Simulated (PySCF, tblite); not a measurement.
C₄H₆BNO₃, SMILES O=C1C=C[C@@H](B(O)O)N1, geometry in Å:

```xyz
15

O     -2.4052     1.7824    -0.7941
C     -1.6922     0.9395    -0.2925
C     -1.8577    -0.5259    -0.2368
C     -0.8112    -1.0685     0.3853
C      0.1791    -0.0143     0.7601
B      1.5721    -0.2410    -0.0537
O      1.7595     0.2857    -1.2806
O      2.5288    -0.9769     0.5273
N     -0.5107     1.1830     0.3445
H     -2.7203    -1.0221    -0.6379
H     -0.6323    -2.1071     0.5938
H      0.3658    -0.0203     1.8394
H      1.0350     0.7890    -1.6542
H      3.3218    -1.1031     0.0031
H     -0.1369     2.1076     0.4745
```

Vertical TDDFT excitations, B3LYP/def2-SVPD with PySCF 2.14.0, at a GFN2-xTB geometry (a minimum by its frequencies), gas phase.

> Predict the low-lying singlet excitations and the spectrum.

The lowest singlet lies at 4.58 eV (271 nm, f = 0.000); the brightest of the first 8 is S5 at 6.32 eV (196 nm), f = 0.097, mainly HOMO−2 → LUMO (77 %). No singlet lies below 3.1 eV (beyond 400 nm), so at this level no vertical transition falls in the visible.


| state | E (eV) | λ (nm) | f | main character |
| --- | --- | --- | --- | --- |
| S1 | 4.58 | 271 | 0.000 | HOMO → LUMO (91 %) |
| S2 | 5.28 | 235 | 0.081 | HOMO−1 → LUMO (86 %) |
| S3 | 5.90 | 210 | 0.002 | HOMO−1 → LUMO+1 (76 %) |
| S4 | 6.01 | 206 | 0.008 | HOMO → LUMO+1 (75 %) |
| S5 | 6.32 | 196 | 0.097 | HOMO−2 → LUMO (77 %) |
| S6 | 6.62 | 187 | 0.017 | HOMO−1 → LUMO+2 (64 %) |
| S7 | 6.71 | 185 | 0.095 | HOMO → LUMO+2 (56 %) |
| S8 | 6.74 | 184 | 0.001 | HOMO−2 → LUMO+1 (90 %) |

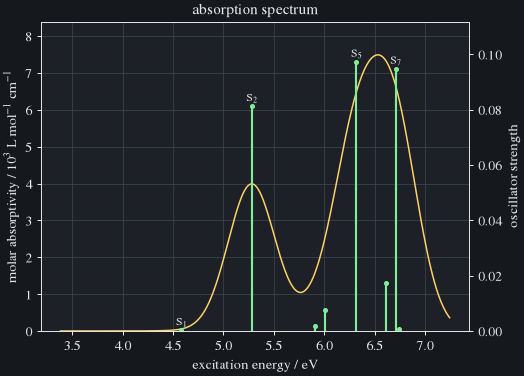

The lowest 8 singlet states are shown; each is broadened by a Gaussian of 1/e half-width 0.33 eV. Sticks give oscillator strengths (right axis).

Caveats: the tight-binding geometry is rougher than a DFT one and adds to the error; one conformer of a flexible molecule; core orbitals are frozen in the response.

Wall-clock, with 15 atoms in the input: TDDFT B3LYP/def2-SVPD in PySCF, 54 s, on one thread of Arm Neoverse V1. Time covers all that its run computed. The hosts were shared with other jobs.
